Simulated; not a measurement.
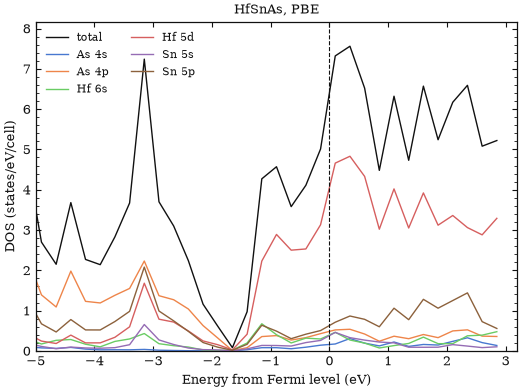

Density of states. Energies are counted from the Fermi level. The partial curves are projected on Löwdin-orthogonalised atomic shells.

Calculation on HfSnAs, space group P6_3mc, 6 atoms in the cell.

Computed with an electronic-structure code: DFT with PBE, PAW plane waves, no spin polarisation, 10×10×3 k mesh, Fermi-Dirac smearing of 0.1 eV.

Question: Metal or insulator, and how many states lie at the Fermi level?

Answer: It is a metal. The density of states at the Fermi level is about 6.2 per eV and cell (mean within 0.25 eV), or 1 per atom.

Question: What carries the states at the Fermi level?

Answer: By projected weight, the states within 0.3 eV of the Fermi level are Hf 5d (65 %).

The structure was built from a prototype or by substitution, so it need not be a known phase. The atoms aren't at rest in this cell (largest force 4.0 eV/Å), so the relaxed material can differ. Spin-orbit coupling is left out, which matters for Hf.

The run behind this (6 atoms in its input) took 84 s (wall time) on one thread (processor not recorded). The program was a development build.
